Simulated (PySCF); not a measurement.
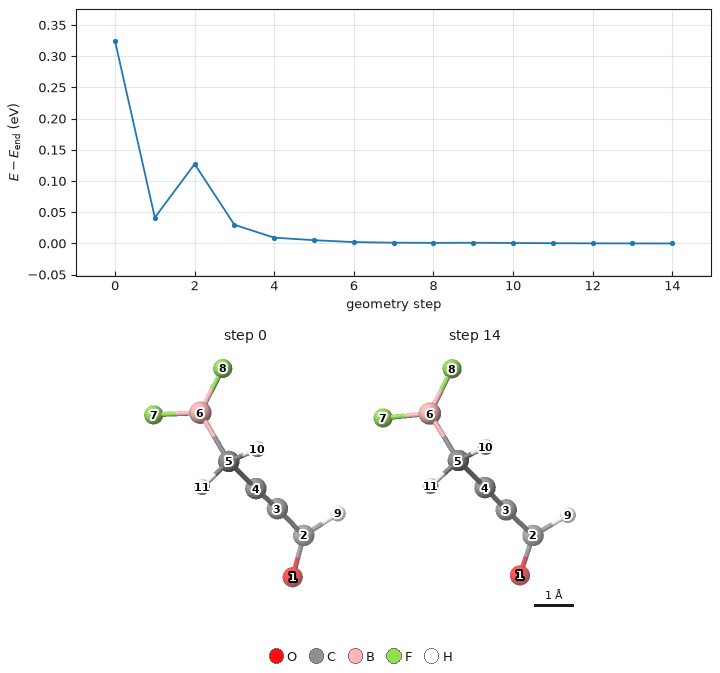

First and last geometry of a relaxation of C$_{4}$H$_{3}$BF$_{2}$O, with the history of the run. Style: ball-and-stick. Shown from a free direction.

The start comes from GFN2-xTB. Its atoms were then displaced at random by about 0.01 Å.

Theory: PBE0-D3(BJ)/def2-SVP geometry optimisation, gas phase in PySCF. 

### What do the curves and the structures tell?

It converged. The largest move after the best rigid fit is that of O1, 0.095 Å. By element the largest moves are O 0.095 Å, F 0.089 Å, H 0.067 Å, C 0.056 Å, B 0.031 Å. Some distances before and after: C3–C4 1.152 → 1.216 Å, C4–C5 1.484 → 1.450 Å, C5–H11 1.075 → 1.102 Å, C5–B6 1.604 → 1.579 Å. Among the angles between lasting bonds that change: F7–B6–F8 115.2° → 117.7°, C4–C5–H10 107.9° → 110.1°. The energy falls by 0.324 eV in 14 geometry steps. Cost: 96 s on 1 thread of Arm Neoverse V1 (shared host).
